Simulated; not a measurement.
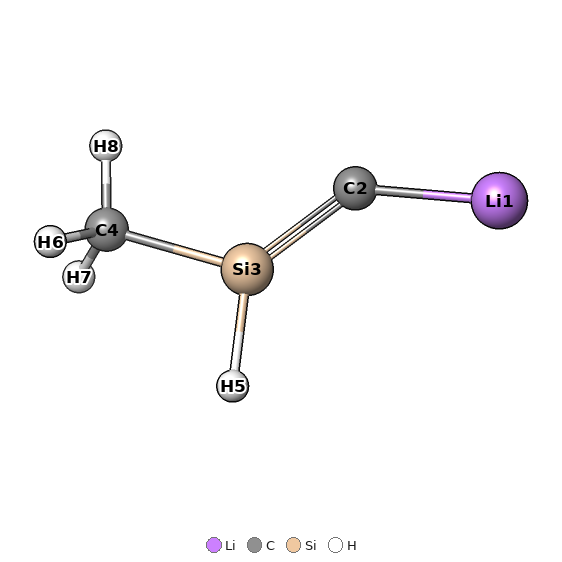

Numbered structure. The species has charge −1 and is a spin singlet. The geometry was computed by an optimisation with PBE0-D4/def2-TZVPD. No frequency run is at hand to confirm it as a minimum.

Describe the coordination of atom 2.

C2 has 2 neighbours (Li1 at 1.88, Si3 at 1.71 Å); the arrangement is bent.

How are the neighbours of atom 4 arranged?

C4 has 4 neighbours (Si3 at 1.91, H6 at 1.10, H7 at 1.10, H8 at 1.09 Å); the arrangement is tetrahedral.

How are the neighbours of atom 3 arranged?

Si3 has 3 neighbours (C2 at 1.71, C4 at 1.91, H5 at 1.53 Å); the arrangement is trigonal planar.

What is the dihedral angle Li1–C2–Si3–C4?

179° in size, that is anti.

Cost: the PBE0-D4/def2-TZVPD relaxation behind this (8 atoms in its input) took 86 s on 2 threads of Arm Neoverse V2. The host was shared, and the program was a development build.
